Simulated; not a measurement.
# ZnC2: a trial structure relaxed, part 2 of 3

Aim: relax ZnC2 from this start, marcasite type (Pnnm, No. 58), and see where it ends.

DFT PBE, scalar-relativistic, plane waves, PAW. Earlier steps stand in the parts before.

## (3) Rough relaxation on the coarse mesh (candidate A)

input.yaml

```yaml
crystal:
  lattice:
    - [3.8565607228, 0.0, 0.0]
    - [0.0, 4.7069026002, 0.0]
    - [0.0, 0.0, 2.9383650344]
  atoms:
    - { symbol: Zn, position: [0.0, 0.0, 0.0] }
    - { symbol: Zn, position: [0.5, 0.5, 0.5] }
    - { symbol: C, position: [0.2004, 0.3787, 0.0] }
    - { symbol: C, position: [0.7996, 0.6213, 0.0] }
    - { symbol: C, position: [0.7004, 0.1213, 0.5] }
    - { symbol: C, position: [0.2996, 0.8787, 0.5] }
basis:
  ecutwfc: 420
kpoints:
  mp_grid: { grid: [4, 4, 6] }
hamiltonian:
  xc: pbe
scf:
  occupations: { method: gaussian, width: 0.1 }
  lower_state_search: "off"
output:
  forces: true
  stress: true
  eigenvalues: true
relax:
  adjacent_minimum: "off"
  f_tol: 0.04
  max_steps: 70
  cell: { stress_tol: 0.4 }
```

On the command line:

```bash
$ dft run input.yaml --threads 1 --pin off --max-ram 2560MiB --backend cpu --events-out ev --progress --plain --runs-dir out
```

Output:

```text
Warning: RAYON_NUM_THREADS=1 ignored (pool sized by the plan → 1); use --threads N
Engine: dft, aarch64-unknown-linux-gnu
Pseudopotentials: kind: paw
Pseudopotential: Zn, paw, valence charge 12, recommended cutoff 420 eV (normal), Zn.paw
Pseudopotential: C, paw, valence charge 4, recommended cutoff 420 eV (normal), C.paw
Functional definition: PBE
  parameter kappa = 0.804
  parameter beta = 0.06672455060314922
  exchange = pbe_x(kappa = kappa, mu = beta*pi^2/3)
  correlation = pbe_c(beta = beta)
Crystal: 6 atoms, lattice volume = 53.339 Å³
Basis set: ecut = 420 eV, 1031 PW (Γ), exchange–correlation on 54×64×40 points (8 copies of the dense FFT grid, shifted against one another)
Bands: 26, of which v1, the nominal top of the filled ones, is band 20 counted from 1 (19 counted from 0)
Symmetry: 8 space group operations
Space group: Pnnm (ITA 58), of the structure as read, at distance tolerance 3.8e-5 Å
k-points: 36 of 96
Non-local potential: Zn, projectors of the file, l = 0: 2, l = 1: 2, l = 2: 3, l = 3: 1
Non-local potential: C, projectors of the file, l = 0: 2, l = 1: 2, l = 2: 1
PAW form: soft (Blöchl's): semilocal exchange-correlation on the pseudo side does not see the compensation charge
PAW one-centre angular grid: Zn, 590 points (default); XC on 64 Gauss nodes
PAW one-centre angular grid: C, 110 points (default); XC on 64 Gauss nodes
Initial density: superposition of atomic densities (neutral atoms: chi_scale 0, normalization atom), corrected by the library's trained network
Initial wavefunctions: pseudopotential atomic-orbital guess
Functional: x = pbe(κ = 0.804, μ = 0.2195149727645171), c = pbe(β = 0.06672455060314922)
SCF iter   1: F=—  HF=-7626.675967 eV  |F-HF|=—  |Δ(HF+E_count)|=         —  Δρ=8.75e-3  dr2=2.48e-2  ethr=1.77e-3  ⟨swp⟩=5.8  Hψ=4316  notcnv=0
preconditioner: auto → Kerker (q_TF=auto, 2.601 Å⁻¹)  [metal: Δε(μ)=0.027 eV  Ē_g=9.991 eV  σ=0.100 eV  W_gap=0.15  n_scr=14 (ndim 8)  ℏωp=32.2 eV  f_vac=0.000  D(μ)=3.28/eV (n_scr^D=34)]
SCF iter   2: F=—  HF=-7626.671493 eV  |F-HF|=—  |Δ(HF+E_count)|=   4.47e-3  Δρ=3.90e-3  dr2=5.85e-3  ethr=6.21e-5  ⟨swp⟩=2.0  Hψ=1862  notcnv=0
SCF iter   3: F=—  HF=-7626.670557 eV  |F-HF|=—  |Δ(HF+E_count)|=   9.36e-4  Δρ=2.17e-3  dr2=1.84e-3  ethr=1.46e-5  ⟨swp⟩=2.5  Hψ=1614  notcnv=0
SCF iter   4: F=—  HF=-7626.670128 eV  |F-HF|=—  |Δ(HF+E_count)|=   4.29e-4  Δρ=4.13e-4  dr2=7.72e-5  ethr=4.60e-6  ⟨swp⟩=2.8  Hψ=1657  notcnv=0
SCF iter   5: F=—  HF=-7626.670218 eV  |F-HF|=—  |Δ(HF+E_count)|=   9.00e-5  Δρ=1.15e-4  dr2=4.64e-6  ethr=1.93e-7  ⟨swp⟩=2.1  Hψ=1366  notcnv=0
SCF iter   6: F=—  HF=-7626.670219 eV  |F-HF|=—  |Δ(HF+E_count)|=   6.16e-7  Δρ=2.49e-5  dr2=1.99e-7  ethr=1.16e-8  ⟨swp⟩=2.6  Hψ=1593  notcnv=0
SCF iter   7: F=-7626.670219 eV  HF=-7626.670219 eV  |F-HF|=3.76e-9  |Δ(HF+E_count)|=   3.57e-8  Δρ=5.65e-6  dr2=1.23e-8  ethr=2.50e-10  ⟨swp⟩=6.7  Hψ=3831  notcnv=0
SCF 1 converged in 7 iterations: F = -7626.670219 eV  dr2 = 1.23e-8
relax step   1: F+E_penalty+E_count = -7626.67021914 eV  Δ(F+E_penalty+E_count) = +0.000e0 eV  max|allowed force component| = 3.943e0 eV/Å  Δτ_max = 0.0000 Å  P = +22.114 GPa  Ω = 53.339 Å³  (7 SCF iters, dr2 threshold 1.00e-7 eV, accepted)
Crystal: 6 atoms, lattice volume = 54.461 Å³
Basis set: ecut = 420 eV, 1047 PW (Γ), exchange–correlation on 54×64×40 points (8 copies of the dense FFT grid, shifted against one another)
Initial density: handed on by an earlier stage of this run
Initial wavefunctions: those handed on with the density
iter 1 solved again at ethr=5.10e-4 eV; its pass at ethr=3.10e-3 eV (dr2=2.04e-1 eV) is discarded
SCF iter   1: F=—  HF=-7629.499376 eV  |F-HF|=—  |Δ(HF+E_count)|=         —  Δρ=2.74e-2  dr2=2.06e-1  ethr=5.10e-4  ⟨swp⟩=1.1  Hψ=6440  notcnv=0
preconditioner: auto → Kerker (q_TF=auto, 2.592 Å⁻¹)  [metal: Δε(μ)=0.097 eV  Ē_g=10.687 eV  σ=0.100 eV  W_gap=0.41  n_scr=16 (ndim 8)  ℏωp=31.8 eV  f_vac=0.000  D(μ)=1.67/eV (n_scr^D=10)]
SCF iter   2: F=—  HF=-7629.457649 eV  |F-HF|=—  |Δ(HF+E_count)|=   4.17e-2  Δρ=1.11e-2  dr2=3.96e-2  ethr=5.10e-4  ⟨swp⟩=2.0  Hψ=1725  notcnv=0
SCF iter   3: F=—  HF=-7629.444639 eV  |F-HF|=—  |Δ(HF+E_count)|=   1.30e-2  Δρ=5.50e-3  dr2=9.21e-3  ethr=9.90e-5  ⟨swp⟩=2.0  Hψ=1827  notcnv=0
SCF iter   4: F=—  HF=-7629.441845 eV  |F-HF|=—  |Δ(HF+E_count)|=   2.79e-3  Δρ=9.10e-4  dr2=1.75e-4  ethr=2.30e-5  ⟨swp⟩=2.8  Hψ=2028  notcnv=0
SCF iter   5: F=—  HF=-7629.442193 eV  |F-HF|=—  |Δ(HF+E_count)|=   3.48e-4  Δρ=2.21e-4  dr2=2.76e-5  ethr=4.36e-7  ⟨swp⟩=2.4  Hψ=1696  notcnv=0
SCF iter   6: F=—  HF=-7629.442194 eV  |F-HF|=—  |Δ(HF+E_count)|=   1.21e-6  Δρ=3.30e-5  dr2=3.61e-7  ethr=1.50e-9  ⟨swp⟩=8.4  Hψ=6064  notcnv=0
SCF iter   7: F=-7629.442194 eV  HF=-7629.442194 eV  |F-HF|=8.46e-9  |Δ(HF+E_count)|=   3.57e-7  Δρ=1.11e-5  dr2=4.74e-8  ethr=9.03e-10  ⟨swp⟩=4.6  Hψ=3474  notcnv=0
SCF 2 converged in 7 iterations: F = -7629.442194 eV  dr2 = 4.74e-8
relax step   2: F+E_penalty+E_count = -7629.44219442 eV  Δ(F+E_penalty+E_count) = -2.772e0 eV  max|allowed force component| = 4.357e0 eV/Å  Δτ_max = 0.1152 Å  P = +10.440 GPa  Ω = 54.461 Å³  energy of the carried Pulay correction = -3.122e-3 eV  (7 SCF iters, dr2 threshold 6.00e-7 eV, accepted)
Crystal: 6 atoms, lattice volume = 56.239 Å³
Basis set: ecut = 420 eV, 1107 PW (Γ), exchange–correlation on 54×64×40 points (8 copies of the dense FFT grid, shifted against one another)
iter 1 solved again at ethr=7.12e-4 eV; its pass at ethr=3.10e-3 eV (dr2=2.85e-1 eV) is discarded
SCF iter   1: F=—  HF=-7631.634093 eV  |F-HF|=—  |Δ(HF+E_count)|=         —  Δρ=2.74e-2  dr2=2.90e-1  ethr=7.12e-4  ⟨swp⟩=1.1  Hψ=6488  notcnv=0
preconditioner: auto → Kerker (q_TF=auto, 2.578 Å⁻¹)  [metal: Δε(μ)=0.094 eV  Ē_g=11.062 eV  σ=0.100 eV  W_gap=0.49  n_scr=16 (ndim 8)  ℏωp=31.3 eV  f_vac=0.000  D(μ)=1.04/eV (n_scr^D=4)]
SCF iter   2: F=—  HF=-7631.561179 eV  |F-HF|=—  |Δ(HF+E_count)|=   7.29e-2  Δρ=1.18e-2  dr2=7.50e-2  ethr=7.12e-4  ⟨swp⟩=2.3  Hψ=1640  notcnv=0
SCF iter   3: F=—  HF=-7631.534415 eV  |F-HF|=—  |Δ(HF+E_count)|=   2.68e-2  Δρ=5.47e-3  dr2=1.04e-2  ethr=1.88e-4  ⟨swp⟩=2.0  Hψ=1854  notcnv=0  defer=1
SCF iter   4: F=—  HF=-7631.529898 eV  |F-HF|=—  |Δ(HF+E_count)|=   4.52e-3  Δρ=1.11e-3  dr2=3.44e-4  ethr=2.60e-5  ⟨swp⟩=2.6  Hψ=2067  notcnv=0  defer=1
SCF iter   5: F=—  HF=-7631.530195 eV  |F-HF|=—  |Δ(HF+E_count)|=   2.97e-4  Δρ=2.49e-4  dr2=4.93e-5  ethr=8.61e-7  ⟨swp⟩=2.6  Hψ=1784  notcnv=0  defer=1
SCF iter   6: F=—  HF=-7631.530203 eV  |F-HF|=—  |Δ(HF+E_count)|=   8.05e-6  Δρ=6.25e-5  dr2=1.68e-6  ethr=1.23e-7  ⟨swp⟩=2.1  Hψ=1573  notcnv=0  defer=1
SCF iter   7: F=-7631.530205 eV  HF=-7631.530205 eV  |F-HF|=2.61e-8  |Δ(HF+E_count)|=   1.70e-6  Δρ=2.01e-5  dr2=2.34e-7  ethr=1.50e-9  ⟨swp⟩=9.4  Hψ=5337  notcnv=0
SCF 3 converged in 7 iterations: F = -7631.530205 eV  dr2 = 2.34e-7
relax step   3: F+E_penalty+E_count = -7631.53020488 eV  Δ(F+E_penalty+E_count) = -2.088e0 eV  max|allowed force component| = 4.895e0 eV/Å  Δτ_max = 0.0803 Å  P = +4.672 GPa  Ω = 56.239 Å³  energy of the carried Pulay correction = -7.939e-3 eV  (7 SCF iters, dr2 threshold 6.00e-7 eV, accepted)
[... from here on, the SCF cycles and remarks between the steps are left out ...]
relax step   4: F+E_penalty+E_count = -7632.71490642 eV  Δ(F+E_penalty+E_count) = -1.185e0 eV  max|allowed force component| = 1.079e1 eV/Å  Δτ_max = 0.1991 Å  P = +43.948 GPa  Ω = 58.499 Å³  energy of the carried Pulay correction = -1.384e-2 eV  (7 SCF iters, dr2 threshold 6.00e-7 eV, accepted)
relax step   5: F+E_penalty+E_count = -7633.63493227 eV  Δ(F+E_penalty+E_count) = -9.200e-1 eV  max|allowed force component| = 4.624e0 eV/Å  Δτ_max = 0.1245 Å  P = -8.172 GPa  Ω = 63.746 Å³  energy of the carried Pulay correction = -2.667e-2 eV  (8 SCF iters, dr2 threshold 6.00e-7 eV, accepted)
relax step   6: F+E_penalty+E_count = -7634.56628094 eV  Δ(F+E_penalty+E_count) = -9.313e-1 eV  max|allowed force component| = 1.865e0 eV/Å  Δτ_max = 0.0679 Å  P = -1.423 GPa  Ω = 64.445 Å³  energy of the carried Pulay correction = -2.829e-2 eV  (6 SCF iters, dr2 threshold 6.00e-7 eV, accepted)
relax step   7: F+E_penalty+E_count = -7634.71384076 eV  Δ(F+E_penalty+E_count) = -1.476e-1 eV  max|allowed force component| = 1.125e0 eV/Å  Δτ_max = 0.0409 Å  P = -0.914 GPa  Ω = 65.423 Å³  energy of the carried Pulay correction = -3.053e-2 eV  (6 SCF iters, dr2 threshold 6.00e-7 eV, accepted)
relax step   8: F+E_penalty+E_count = -7634.90404370 eV  Δ(F+E_penalty+E_count) = -1.902e-1 eV  max|allowed force component| = 4.869e-1 eV/Å  Δτ_max = 0.1159 Å  P = -1.311 GPa  Ω = 66.636 Å³  energy of the carried Pulay correction = -3.326e-2 eV  (7 SCF iters, dr2 threshold 6.00e-7 eV, accepted)
relax step   9: F+E_penalty+E_count = -7634.98631965 eV  Δ(F+E_penalty+E_count) = -8.228e-2 eV  max|allowed force component| = 8.269e-1 eV/Å  Δτ_max = 0.0734 Å  P = +1.786 GPa  Ω = 66.040 Å³  energy of the carried Pulay correction = -3.193e-2 eV  (7 SCF iters, dr2 threshold 6.00e-7 eV, accepted)
relax step  10: F+E_penalty+E_count = -7635.07837202 eV  Δ(F+E_penalty+E_count) = -9.205e-2 eV  max|allowed force component| = 9.990e-3 eV/Å  Δτ_max = 0.1457 Å  P = +0.229 GPa  Ω = 65.963 Å³  energy of the carried Pulay correction = -3.175e-2 eV  (7 SCF iters, dr2 threshold 6.00e-7 eV, accepted)
relax step  11: F+E_penalty+E_count = -7635.07899476 eV  Δ(F+E_penalty+E_count) = -6.227e-4 eV  max|allowed force component| = 6.804e-3 eV/Å  Δτ_max = 0.0024 Å  P = +0.012 GPa  Ω = 66.012 Å³  energy of the carried Pulay correction = -3.186e-2 eV  (4 SCF iters, dr2 threshold 6.00e-7 eV, accepted)
relax step  12: F+E_penalty+E_count = -7635.07554152 eV  Δ(F+E_penalty+E_count) = +3.453e-3 eV  max|allowed force component| = 6.010e-2 eV/Å  Δτ_max = 0.0370 Å  P = -0.105 GPa  Ω = 65.991 Å³  energy of the carried Pulay correction = -3.182e-2 eV  (6 SCF iters, dr2 threshold 6.00e-7 eV, rejected (line search))
relax step  13: F+E_penalty+E_count = -7635.07999687 eV  Δ(F+E_penalty+E_count) = -1.002e-3 eV  max|allowed force component| = 3.366e-3 eV/Å  Δτ_max = 0.0035 Å  P = +0.012 GPa  Ω = 65.891 Å³  energy of the carried Pulay correction = -3.159e-2 eV  (8 SCF iters, accepted)
relax step  14: F+E_penalty+E_count = -7635.18614340 eV  Δ(F+E_penalty+E_count) = -1.061e-1 eV  max|allowed force component| = 7.933e-2 eV/Å  Δτ_max = 0.0000 Å  P = +1.651 GPa  Ω = 65.891 Å³  stress off target by 2.51e0 GPa  SCF on the basis re-selected at this cell (its energy is not comparable with the rows above)  (6 SCF iters)
relax step  15: F+E_penalty+E_count = -7635.19079459 eV  Δ(F+E_penalty+E_count) = -4.651e-3 eV  max|allowed force component| = 4.346e-3 eV/Å  Δτ_max = 0.0039 Å  P = +0.235 GPa  Ω = 66.756 Å³  energy of the carried Pulay correction = -2.237e-3 eV  (6 SCF iters, dr2 threshold 6.00e-7 eV, accepted)
relax step  16: F+E_penalty+E_count = -7635.19057195 eV  Δ(F+E_penalty+E_count) = +2.226e-4 eV  max|allowed force component| = 7.959e-3 eV/Å  Δτ_max = 0.0008 Å  P = -0.023 GPa  Ω = 66.896 Å³  energy of the carried Pulay correction = -2.606e-3 eV  (4 SCF iters, dr2 threshold 4.48e-7 eV, accepted)
iter 1 solved again at ethr=8.93e-8 eV; its pass at ethr=3.10e-3 eV (dr2=3.57e-5 eV) is discarded
SCF iter   1: F=—  HF=-7635.192647 eV  |F-HF|=—  |Δ(HF+E_count)|=         —  Δρ=2.49e-4  dr2=1.89e-6  ethr=8.93e-8  ⟨swp⟩=3.8  Hψ=6570  notcnv=0
preconditioner: auto → Resta (q_TF=auto, 2.504 Å⁻¹)  ε∞=8.1  [insulator: Δε(μ)=0.777 eV  Ē_g=10.753 eV  σ=0.100 eV  W_gap=1.00  n_scr=18 (ndim 8)  ℏωp=28.7 eV  f_vac=0.000  D(μ)=0.00/eV (n_scr^D=0)  ε∞_Penn≈8.1]
SCF iter   2: F=—  HF=-7635.192910 eV  |F-HF|=—  |Δ(HF+E_count)|=   2.63e-4  Δρ=1.34e-4  dr2=1.11e-6  ethr=4.72e-9  ⟨swp⟩=2.0  Hψ=1556  notcnv=0
SCF iter   3: F=—  HF=-7635.192984 eV  |F-HF|=—  |Δ(HF+E_count)|=   7.39e-5  Δρ=5.14e-5  dr2=1.21e-7  ethr=2.78e-9  ⟨swp⟩=2.0  Hψ=1348  notcnv=0
SCF iter   4: F=—  HF=-7635.192998 eV  |F-HF|=—  |Δ(HF+E_count)|=   1.40e-5  Δρ=3.94e-6  dr2=8.99e-9  ethr=3.02e-10  ⟨swp⟩=2.0  Hψ=1577  notcnv=0
SCF iter   5: F=-7635.192998 eV  HF=-7635.192998 eV  |F-HF|=2.20e-10  |Δ(HF+E_count)|=   3.03e-8  Δρ=1.81e-6  dr2=2.49e-9  ethr=9.60e-12  ⟨swp⟩=4.1  Hψ=3215  notcnv=0
SCF 17 converged in 5 iterations: F = -7635.192998 eV  dr2 = 2.49e-9
relax step  17: F+E_penalty+E_count = -7635.19299803 eV  Δ(F+E_penalty+E_count) = -2.426e-3 eV  max|allowed force component| = 8.753e-3 eV/Å  Δτ_max = 0.0000 Å  P = -0.030 GPa  Ω = 66.896 Å³  stress off target by 9.02e-2 GPa  SCF on the basis re-selected at this cell (its energy is not comparable with the rows above)  (5 SCF iters)
basis re-selected at this cell: Δ(F+E_penalty+E_count) = -2.426e-3 eV, ΔP = -0.007 GPa vs the last step (what re-selecting the basis moved, of the pressure what is left beyond the Pulay correction that the steps carried, after the strain that the cell walked since its last selection, with what the two solves' SCF thresholds leave and, on support functions, any second-order correction that the steps lacked; it is no measure of the basis error at this ecutwfc). This SCF's stress stands 9.02e-2 GPa from its target on what of the cell is left free (relax.cell.stress_tol is 4.00e-1 GPa) and its largest allowed force component is 8.75e-3 eV/Å (relax.f_tol is 4.00e-2 eV/Å): within both
SCF converged after 5 iterations
Free energy (F): -7635.192998 eV
Harris-Foulkes:  -7635.192998 eV  (|F-HF|=2.20e-10)
Internal energy: -7635.192998 eV  (E = F + TS)
E sigma→0 (E₀):  -7635.192998 eV
Fermi energy:    7.575078 eV
--- Per-component energies (eV) ---
  E_band       = 58.327034
  E_kinetic    = 606.889115
  E_local      = -3804.940209  (includes V_loc(G=0)·N_el)
  E_nonlocal   = 1344.382634
  E_hartree    = 1535.853190
  E_xc         = -460.653889
  E_vxc        = -334.179692  (∫ρ·V_xc dr)
  E_paw        = -4055.405206  (= ΣΔE_a)
  E_vpaw       = -825.533281  (= ΣTr[D̂ρ^β])
  E_aug_tail   = -0.000693  (compensation charges beyond the density's cutoff)
  E_ewald      = -2801.317940
  E_smearing   = -0.000000  (= −TS)
  E_closure    = -0.000000  (closes the sum)
  Σ components = -7635.192998   (vs F -7635.192998, Δ=0.00e0)
--- Forces (eV/Å), atoms counted from 1 ---
  atom   1  Zn    -0.00000000     0.00000000     0.00000000
  atom   2  Zn     0.00000000     0.00000000     0.00000000
  atom   3  C     -0.00875301     0.00002039     0.00000000
  atom   4  C      0.00875301    -0.00002039     0.00000000
  atom   5  C     -0.00875301    -0.00002039     0.00000000
  atom   6  C      0.00875301     0.00002039     0.00000000
  max |Σ_I F_I| component: 3.47e-18 eV/Å
--- Stress (GPa, compression-positive) ---
       -0.090185      -0.000000       0.000000
       -0.000000      -0.023089       0.000000
        0.000000       0.000000       0.022907
  P = ⅓ Tr σ = -0.0301 GPa (-0.301 kbar)
--- Band table (eV; the first three rows and the last of 36) ---
  k-point 0: bands = ["-7.4085", "-6.1477", "0.4810", "0.6133", "0.8983", "0.9662", "1.1129", "1.2348", "1.2786", "1.3424", "1.3812", "1.4214", "1.4440", "1.8386", "2.5218", "3.4048", "3.5000", "5.2571", "5.7274", "6.5457", "10.2978", "13.0465", "13.1854", "14.4406", "14.6571", "15.5449"]
  k-point 1: bands = ["-7.2064", "-6.0769", "0.3718", "0.6220", "0.7908", "0.8158", "1.0094", "1.2333", "1.2558", "1.2927", "1.3211", "1.3674", "2.1071", "2.3151", "2.4264", "3.4545", "4.0510", "4.4989", "5.5981", "6.1287", "10.5194", "11.7113", "12.7027", "13.2366", "14.3070", "14.5501"]
  k-point 2: bands = ["-6.6964", "-5.9904", "0.0390", "0.3053", "0.7282", "0.9239", "1.0907", "1.1155", "1.1812", "1.3045", "1.3204", "1.3695", "2.2803", "3.2030", "3.2373", "3.4341", "3.8175", "4.9782", "5.1183", "5.3260", "9.6875", "11.1188", "11.1742", "11.8489", "12.6156", "13.3705"]
  k-point 35: bands = ["-6.0364", "-6.0364", "0.6178", "0.6178", "0.8274", "0.8274", "0.9416", "0.9416", "0.9875", "0.9875", "1.3768", "1.3768", "1.8787", "1.8787", "3.1896", "3.1896", "3.2273", "3.2273", "7.1908", "7.1908", "9.1858", "9.1858", "11.9836", "11.9836", "15.7901", "15.7901"]
--- Relaxed structure (15 steps of the walk, 14 accepted, 2 SCFs on fresh bases) ---
  F+E_penalty+E_count = -7635.19299803 eV   max|allowed force component| = 8.753e-3 eV/Å   (the final SCF, on the basis selected at the relaxed cell)
  cell:  # Å, volume = 66.8959 Å³
    - [4.3806442268604044, 2.0718083589959093e-33, 3.69196086890312e-35]
    - [2.5286261135268186e-33, 4.83250040745008, 1.2041076731080087e-32]
    - [1.5316969026048797e-33, 7.516849582064819e-33, 3.160019729445203]
  atoms:
    - { symbol: Zn, position: [1.8727145274166807e-34, -2.4186017383521117e-19, 1.5427482846920255e-34] }
    - { symbol: Zn, position: [0.5, 0.49999999999999994, 0.49999999999999994] }
    - { symbol: C, position: [0.1441164090068172, 0.49999791205425437, -4.638597777316176e-33] }
    - { symbol: C, position: [0.8558835909931827, 0.5000020879457455, -4.900806134056736e-33] }
    - { symbol: C, position: [0.6441164090068173, 2.0879457456375204e-6, 0.49999999999999994] }
    - { symbol: C, position: [0.35588359099318273, 0.9999979120542546, 0.49999999999999994] }
```

Run time: 71 s. Hardware: 1 thread of Arm Neoverse V1, shared host; peak memory 0.35 GiB.

The steps of the relaxation:

```csv
step,E - E(step 1) (eV/cell),largest force component (eV/Å),pressure (GPa),volume (Å³)
1,0.0000,3.9433,22.11,53.34
2,-2.7720,4.3569,10.44,54.46
3,-4.8600,4.8950,4.67,56.24
4,-6.0447,10.7916,43.95,58.50
5,-6.9647,4.6239,-8.17,63.75
6,-7.8961,1.8655,-1.42,64.45
7,-8.0436,1.1247,-0.91,65.42
8,-8.2338,0.4869,-1.31,66.64
9,-8.3161,0.8269,1.79,66.04
10,-8.4082,0.0100,0.23,65.96
11,-8.4088,0.0068,0.01,66.01
12,-8.4053,0.0601,-0.10,65.99
13,-8.4098,0.0034,0.01,65.89
14,-8.5159,0.0793,1.65,65.89
15,-8.5206,0.0043,0.23,66.76
16,-8.5204,0.0080,-0.02,66.90
17,-8.5228,0.0088,-0.03,66.90
```

Step 1 is the start. Steps 14, 17 each repeat the geometry before them on a plane-wave basis chosen anew, so the energy can jump there without any move. Step 12 was tried and not accepted.

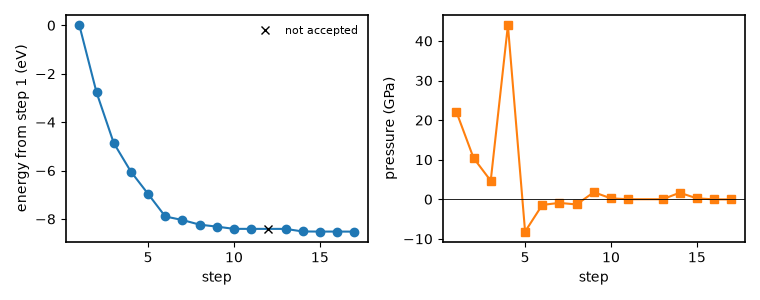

Energy and pressure along the relaxation.

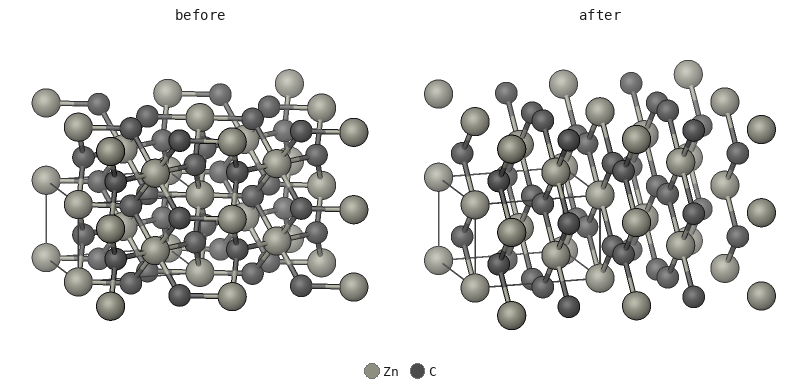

The structure before (left) and after (right) the relaxation, drawn at the same scale.

|  | before | after | change |
| --- | --- | --- | --- |
| a (Å) | 3.857 | 4.381 | +13.6 % |
| b (Å) | 4.707 | 4.833 | +2.7 % |
| c (Å) | 2.938 | 3.160 | +7.5 % |
| volume (Å³/atom) | 8.89 | 11.15 | +25.4 % |
| shortest distance (Å) | 1.922 | 1.263 | -34.3 % |
| space group (0.01 Å) | Pnnm | Immm | changed |

(Continued in part 3 of 3.)
